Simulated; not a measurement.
# Geometry relaxation, with input and output: C2H6B2 (part 2 of 2)

Continued. System: C2H6B2. Method: RKS PBE-D4/def2-SVP.

## Trajectory as extended XYZ (Å, eV, eV/Å), 12 frames, from step=1 to step=12
```
10
Properties=species:S:1:pos:R:3:forces:R:3 step=1 energy=-3498.75399
B    -0.4411    1.4748   -0.6702   -6.6214  28.1502   0.2084
B    -0.1543    0.3639   -0.4929   -5.3509  21.4445  -1.8336
C     0.0958   -0.6248   -0.3766    9.3711 -44.4386  -8.3942
C     0.3223   -0.8697    0.8476    2.1002  -2.2191  11.2932
H    -0.5974    1.5075   -1.7538   -0.7623   1.1269  -3.6130
H    -0.5073    2.3032    0.2730   -0.1893   0.0347  -1.3248
H     0.1294   -1.3152   -1.3202    0.2627   0.0582   2.0045
H    -0.4765   -1.5609    0.9930   -0.3101  -2.3257   1.7858
H     0.2763   -0.1530    1.7576   -0.2203  -0.0051  -1.6265
H     1.3528   -1.1259    0.7426    1.7203  -1.8259   1.5002
10
Properties=species:S:1:pos:R:3:forces:R:3 step=2 energy=-3508.31442
B    -0.4880    1.6631   -0.6872   -2.8433  12.5059   0.8102
B    -0.1721    0.4235   -0.5187    0.3183  -1.3866   0.0144
C     0.1267   -0.7721   -0.4052    0.7159  -7.0956  -7.0276
C     0.3454   -0.9360    0.9005    1.1669  -1.1034   6.5098
H    -0.6199    1.5737   -1.8036   -0.6210   1.0312  -2.7490
H    -0.5194    2.3515    0.2684   -0.3592   1.4682  -0.0951
H     0.1426   -1.3678   -1.3155    0.3949  -1.4267   0.4088
H    -0.4729   -1.6135    1.0400   -0.1199  -2.1817   1.9338
H     0.2728   -0.1507    1.7357   -0.1968  -0.0351  -1.5050
H     1.3847   -1.1717    0.7855    1.5441  -1.7762   1.6997
10
Properties=species:S:1:pos:R:3:forces:R:3 step=3 energy=-3511.99713
B    -0.5260    1.8226   -0.6885   -0.7802   3.4834   0.3104
B    -0.1814    0.4379   -0.5600   -0.1448   0.5269  -0.1031
C     0.1317   -0.8379   -0.4821    0.3166  -2.2353  -1.5615
C     0.3680   -1.0066    0.9433    0.3973  -1.1429   0.9193
H    -0.6589    1.6999   -1.8699   -0.4035   1.1501  -0.9589
H    -0.5595    2.5197    0.2649   -0.3190   1.2850  -0.1159
H     0.1580   -1.4600   -1.3625    0.3408  -1.3731   0.1068
H    -0.4219   -1.7412    1.1782    0.5550  -0.7164   1.1073
H     0.2577   -0.1345    1.6525   -0.0804  -0.1599  -0.8673
H     1.4322   -1.3000    0.9242    0.1182  -0.8178   1.1628
10
Properties=species:S:1:pos:R:3:forces:R:3 step=4 energy=-3513.36916
B    -0.5501    1.9272   -0.6840   -0.1712   0.6760  -0.0821
B    -0.1893    0.4510   -0.5938   -0.1203   0.4618  -0.0641
C     0.1346   -0.8788   -0.5314    0.1752  -0.9408  -0.3500
C     0.3850   -1.0840    0.9339    0.2367  -0.9356   0.1255
H    -0.7070    1.8812   -1.9079   -0.2355   0.9954  -0.0029
H    -0.6080    2.7055    0.2309   -0.1998   0.6206  -0.3892
H     0.1888   -1.5902   -1.3640    0.1757  -0.5097   0.3957
H    -0.3454   -1.8415    1.3099    0.3967  -0.0232   0.2624
H     0.2473   -0.1547    1.5420    0.0052  -0.1634  -0.2469
H     1.4441   -1.4156    1.0642   -0.2626  -0.1811   0.3517
10
Properties=species:S:1:pos:R:3:forces:R:3 step=5 energy=-3513.76943
B    -0.5693    1.9756   -0.7597   -0.1934   0.5726  -0.0952
B    -0.2111    0.4790   -0.5684   -0.2156   0.3152  -0.3595
C     0.1027   -0.8672   -0.4753    0.4812  -0.6837  -0.0381
C     0.4019   -1.1679    0.9653    0.1157  -0.4793   0.0718
H    -0.7589    2.0635   -1.9718   -0.0846   0.5586   0.1175
H    -0.6492    2.8235    0.0990   -0.0903   0.3039  -0.2722
H     0.2482   -1.5840   -1.2960   -0.0731  -0.2552   0.2119
H    -0.3154   -1.9341    1.3417    0.2721  -0.0484   0.1797
H     0.2970   -0.2606    1.6049   -0.0029  -0.1553  -0.0326
H     1.4542   -1.5276    1.0603   -0.2092  -0.1284   0.2166
10
Properties=species:S:1:pos:R:3:forces:R:3 step=6 energy=-3513.98092
B    -0.6214    2.0153   -0.8101    0.1602   0.2081  -0.2535
B    -0.2173    0.4928   -0.6085   -0.0223   0.0901  -0.2875
C     0.1772   -0.8541   -0.4590   -0.2816  -0.4320   0.2360
C     0.4271   -1.2241    0.9861    0.1825  -0.0185  -0.0300
H    -0.7964    2.2521   -2.0033   -0.1116   0.1797   0.1423
H    -0.6793    2.9070    0.0123   -0.0977  -0.0043  -0.0494
H     0.2128   -1.6419   -1.2397    0.1183   0.2037   0.1996
H    -0.2830   -1.9963    1.3557    0.0490  -0.0562  -0.0679
H     0.3189   -0.3379    1.6489    0.0435  -0.1012   0.0267
H     1.4614   -1.6129    1.1176   -0.0403  -0.0694   0.0837
10
Properties=species:S:1:pos:R:3:forces:R:3 step=7 energy=-3514.08186
B    -0.6259    2.0659   -0.9324    0.0384  -0.0484  -0.1286
B    -0.2272    0.5375   -0.6569   -0.0096   0.0839  -0.0106
C     0.1445   -0.8032   -0.3731    0.0232  -0.1386   0.3593
C     0.4447   -1.2731    1.0321    0.0457  -0.1112   0.0063
H    -0.8496    2.3857   -2.0912   -0.0296   0.1020   0.0831
H    -0.6962    2.9123   -0.0565   -0.0205  -0.0330  -0.0733
H     0.2188   -1.5750   -1.1614   -0.0101   0.0688  -0.0499
H    -0.2525   -2.0872    1.3445    0.0901   0.0588  -0.0764
H     0.3676   -0.4688    1.7918   -0.0166   0.0128  -0.0798
H     1.4758   -1.6940    1.1031   -0.1109   0.0050  -0.0300
10
Properties=species:S:1:pos:R:3:forces:R:3 step=8 energy=-3514.07120 accepted=F
B    -0.6276    2.0451   -1.0571    0.0500   0.0542   0.4690
B    -0.2198    0.5385   -0.6835   -0.0520  -0.1001  -0.4787
C     0.1401   -0.7913   -0.3183   -0.0429   0.2754   0.0345
C     0.4485   -1.2814    1.0574    0.0265  -0.0269   0.1482
H    -0.9074    2.5753   -2.1137    0.0331  -0.1307  -0.0239
H    -0.6493    2.7551   -0.0504   -0.0337   0.0412  -0.1543
H     0.2058   -1.5449   -1.1234   -0.0186  -0.0199  -0.1314
H    -0.2200   -2.1139    1.3510   -0.1456  -0.1095   0.0354
H     0.3561   -0.4866    1.8174    0.0070   0.0440   0.1146
H     1.4737   -1.6960    1.1206    0.1762  -0.0276  -0.0134
10
Properties=species:S:1:pos:R:3:forces:R:3 step=9 energy=-3514.10406
B    -0.6283    2.0754   -0.9999   -0.0142   0.0282  -0.0164
B    -0.2292    0.5636   -0.6459    0.0404  -0.1163   0.0683
C     0.1356   -0.7702   -0.3016   -0.0094   0.0974  -0.0164
C     0.4573   -1.3108    1.0633   -0.0401   0.0502  -0.0792
H    -0.8716    2.4386   -2.1368    0.0013   0.0044  -0.0004
H    -0.6974    2.9140   -0.1151   -0.0009  -0.0171  -0.0244
H     0.1952   -1.4980   -1.1367   -0.0086   0.0111  -0.0003
H    -0.2249   -2.1475    1.3283   -0.0029  -0.0191   0.0213
H     0.3761   -0.5380    1.8509    0.0097  -0.0207   0.0382
H     1.4873   -1.7271    1.0935    0.0248  -0.0182   0.0092
10
Properties=species:S:1:pos:R:3:forces:R:3 step=10 energy=-3514.10712
B    -0.6339    2.0929   -1.0124    0.0040   0.0095   0.0577
B    -0.2263    0.5998   -0.5903   -0.0060  -0.0255  -0.0645
C     0.1321   -0.7372   -0.2646    0.0111   0.0250   0.0813
C     0.4662   -1.3364    1.0707   -0.0191  -0.0183  -0.0303
H    -0.8460    2.3899   -2.1739   -0.0162   0.0008  -0.0247
H    -0.7430    2.9762   -0.1788    0.0106   0.0033  -0.0136
H     0.1702   -1.4352   -1.1269    0.0098   0.0151  -0.0094
H    -0.2189   -2.1795    1.3094    0.0087  -0.0081   0.0097
H     0.4070   -0.6053    1.8996   -0.0021   0.0074  -0.0109
H     1.4926   -1.7652    1.0670   -0.0010  -0.0092   0.0047
10
Properties=species:S:1:pos:R:3:forces:R:3 step=11 energy=-3514.10692 accepted=F
B    -0.6447    2.1000   -1.0226    0.0736   0.0196   0.0292
B    -0.2279    0.6139   -0.5778   -0.0308  -0.0026  -0.0178
C     0.1352   -0.7197   -0.2442    0.0161  -0.0198   0.0593
C     0.4649   -1.3513    1.0772    0.0281   0.0191   0.0002
H    -0.8805    2.3714   -2.1877   -0.0047  -0.0066   0.0119
H    -0.7129    3.0087   -0.2104   -0.0377  -0.0339  -0.0228
H     0.1864   -1.3989   -1.1223   -0.0243   0.0053   0.0007
H    -0.2152   -2.2047    1.2967   -0.0029   0.0277  -0.0188
H     0.4025   -0.6397    1.9243   -0.0031  -0.0212  -0.0446
H     1.4922   -1.7798    1.0668   -0.0142   0.0124   0.0027
10
Properties=species:S:1:pos:R:3:forces:R:3 step=12 energy=-3514.10802
B    -0.6361    2.0956   -1.0168   -0.0001   0.0043   0.0057
B    -0.2271    0.6045   -0.5883    0.0014  -0.0025   0.0037
C     0.1349   -0.7289   -0.2531   -0.0026   0.0040  -0.0183
C     0.4662   -1.3432    1.0735    0.0052  -0.0100   0.0088
H    -0.8615    2.3827   -2.1793   -0.0030   0.0008  -0.0084
H    -0.7330    2.9881   -0.1920    0.0010  -0.0028  -0.0016
H     0.1771   -1.4166   -1.1248    0.0000   0.0061   0.0067
H    -0.2191   -2.1885    1.3047   -0.0010   0.0000  -0.0002
H     0.4071   -0.6191    1.9082   -0.0004   0.0013   0.0028
H     1.4915   -1.7747    1.0677   -0.0005  -0.0012   0.0008
```

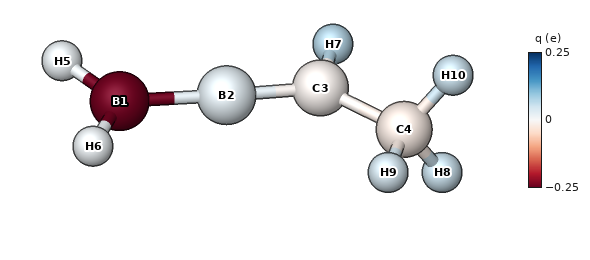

*Mulliken charges, as the colour of each atom (ball-and-stick view, seen at a tilt; atoms are numbered from 1 in the order of the input).*

By element: B −0.24 to +0.02, C −0.02 to −0.01 and H +0.01 to +0.07 e.

This output came from the following input.

## Input file
```yaml
crystal:
  periodic: [false, false, false]
  atoms:
    - {symbol: B, position_ang: [-0.441099, 1.474841, -0.670198]}
    - {symbol: B, position_ang: [-0.154338, 0.363903, -0.492856]}
    - {symbol: C, position_ang: [0.095769, -0.624831, -0.376589]}
    - {symbol: C, position_ang: [0.322334, -0.869727, 0.847568]}
    - {symbol: H, position_ang: [-0.597385, 1.507538, -1.753794]}
    - {symbol: H, position_ang: [-0.507346, 2.303223, 0.273000]}
    - {symbol: H, position_ang: [0.129429, -1.315177, -1.320233]}
    - {symbol: H, position_ang: [-0.476500, -1.560865, 0.992966]}
    - {symbol: H, position_ang: [0.276321, -0.152996, 1.757572]}
    - {symbol: H, position_ang: [1.352814, -1.125911, 0.742563]}
basis:
  gaussian: {orbitals: def2-SVP}
hamiltonian: {xc: pbe, dispersion: d4}
relax: {f_tol: 0.03, max_steps: 250}
```

Launch command:
```bash
dft run in.yaml --threads 2 --pin off --events-out ev --progress --plain --max-ram 4352MiB
```

## Summary

```csv
quantity,value
outcome,converged
total energy,−3514.1081 eV
mean-field energy,−3513.9595 eV
dispersion energy,−0.1486 eV
SCF solution under orbital rotations,stable
largest force (length of the vector) at the end,0.019 eV/Å
dipole moment,1.79 D
hardware,"2 threads of Arm Neoverse V2, 95 GiB of memory available, shared host"
wall time,17 s (CPU time 29 s)
peak memory,0.11 GiB
```
